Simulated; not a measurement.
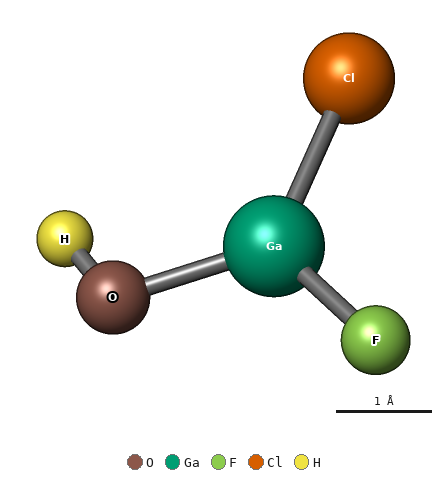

**Figure 1.** The structure as given in the input (ball-and-stick view, seen at a tilt). Sticks mark near contacts. Bond lengths as drawn: Cl–Ga 2.14 Å, F–Ga 1.75 Å, Ga–O 1.78 Å and H–O 0.98 Å.

# Run report: GaHClOF, frequency calculation

The run: frequency calculation of GaHClOF, SMILES [OH][Ga]([F])[Cl]. Method and program: PBE/def2-SVP, RKS.

The geometry was optimised with PBE/def2-SVP. Figures and captions count atoms from 1; the log counts them from 0 in places.

### Input file
```yaml
crystal:
  periodic: [false, false, false]
  atoms:
    - {symbol: O, position_ang: [-0.422473, -1.237999, 0.570587]}
    - {symbol: Ga, position_ang: [0.022377, 0.190418, -0.401218]}
    - {symbol: F, position_ang: [-0.346400, 0.144489, -2.114651]}
    - {symbol: Cl, position_ang: [0.970472, 1.939113, 0.397486]}
    - {symbol: H, position_ang: [-0.174178, -1.109521, 1.506296]}
basis:
  gaussian: {orbitals: def2-SVP}
magnetization: {spin_polarized: false}
hamiltonian: {xc: pbe}
phonons: {temperatures: {t_min: 298.15, t_max: 298.15, t_step: 1}}
```

Run on 1 thread of Intel Xeon (Granite Rapids), 16 GiB of memory available, shared host.

Run as:
```bash
dft run in.yaml --threads 1 --pin off --max-ram 3480MiB --events-out events.jsonl --progress --plain --runs-dir runs
```

### The program's output
```
Functional definition: PBE
  name "PBE"
  parameter kappa = 0.804
  parameter beta = 0.06672455060314922
  exchange = pbe_x(kappa = kappa, mu = beta*pi^2/3)
  correlation = pbe_c(beta = beta)
899 factors; their error is unknown
mean field evaluation 1: about -69643.0773 eV, gradient 7.3e1 eV
mean field evaluation 2: about -69553.2677 eV, gradient 2.0e2 eV
mean field evaluation 4: about -69651.1083 eV, gradient 2.3e1 eV
mean field evaluation 8: about -69652.0389 eV, gradient 1.7e-1 eV
mean field evaluation 16: about -69651.9903 eV, gradient 6.8e-5 eV
mean field -69651.99026314 eV, -2559.6634303557 hartree, gradient 6.8e-5 eV, S^2 0.000000; 0 other end points of the search recorded, 0 dependent functions left out
the calculation of the forces begins
reference -69651.99029865 eV, -2559.6634316608 hartree; 33, 33 occupied and 50, 50 virtual orbitals, 899 factors
these checks for a lower state are left out or cut short: stability, starts, cluster_reference, orbital_swaps, neighbouring_geometries, increment
899 factors; their error is unknown
mean field -69651.99024737 eV, -2559.6634297760 hartree, gradient 9.5e-7 eV, S^2 0.000000; 0 other end points of the search recorded, 0 dependent functions left out
[... from here on the field's lines of each further geometry are left out, up to the last ...]
the calculation of the forces begins
reference -69651.99015859 eV, -2559.6634265136 hartree; 33, 33 occupied and 50, 50 virtual orbitals, 899 factors
these checks for a lower state are left out or cut short: stability, starts, cluster_reference, orbital_swaps, neighbouring_geometries, increment
899 factors; their error is unknown
mean field evaluation 192: about -69652.0388 eV, gradient 1.5e-1 eV
mean field -69651.99012227 eV, -2559.6634251790 hartree, gradient 1.8e-6 eV, S^2 0.000000; 0 other end points of the search recorded, 0 dependent functions left out
the calculation of the forces begins
reference -69651.99015778 eV, -2559.6634264838 hartree; 33, 33 occupied and 50, 50 virtual orbitals, 899 factors
Total energy: -69651.99029865 eV, -2559.6634316608 hartree
Atom 0 at    -0.422473    -1.237999     0.570587 Å, force     0.000575     0.000545    -0.000190 eV/Å
Atom 1 at     0.022377     0.190418    -0.401218 Å, force    -0.000546    -0.000616     0.000844 eV/Å
Atom 2 at    -0.346400     0.144489    -2.114651 Å, force    -0.000027    -0.000015    -0.000518 eV/Å
Atom 3 at     0.970472     1.939113     0.397486 Å, force     0.000266     0.000217     0.000004 eV/Å
Atom 4 at    -0.174178    -1.109521     1.506296 Å, force    -0.000269    -0.000131    -0.000139 eV/Å
Dipole moment:     0.081540    -0.028702     0.463662 e Å
Vibrations: 139.85 168.86 178.25 339.50 413.59 676.29 726.23 849.15 3721.16 cm⁻¹, zero-point energy 0.447142 eV
```

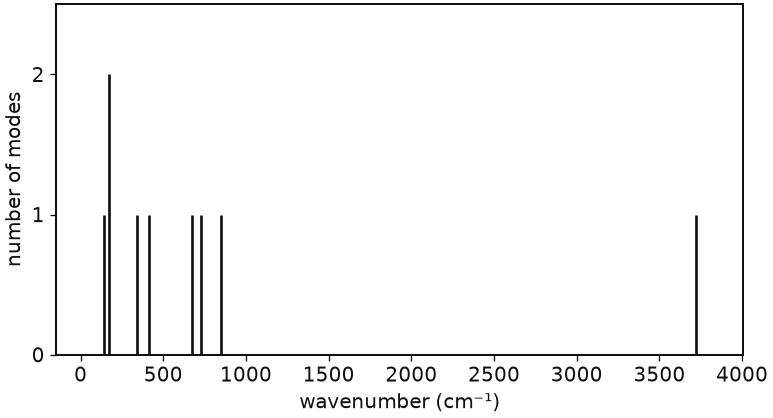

**Figure 2.** Harmonic vibrational wavenumbers from the force constants; neighbouring modes closer than 16 cm⁻¹ are counted in one stick. 9 modes from 140 to 3721 cm⁻¹, none imaginary.

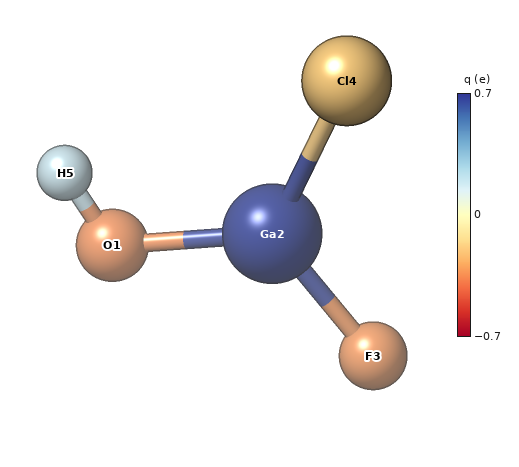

**Figure 3.** Mulliken charges, as the colour of each atom (ball-and-stick view, seen at an oblique angle; atoms are numbered from 1 in the order of the input; Mulliken charges depend strongly on the basis). By element: O −0.35, Ga +0.66, F −0.33, Cl −0.18 and H +0.20 e.

### Summary

| quantity | value |
| --- | --- |
| outcome | converged |
| total energy | −2559.663432 hartree |
| basis functions | 83 |
| largest force | 0.001 eV/Å |
| zero-point energy | 0.016432 hartree |
| dipole moment | 2.27 D |
| wavenumbers, lowest and highest | 140 and 3721 cm⁻¹ |
| wall time | 20 s |
| peak memory | 0.13 GiB |
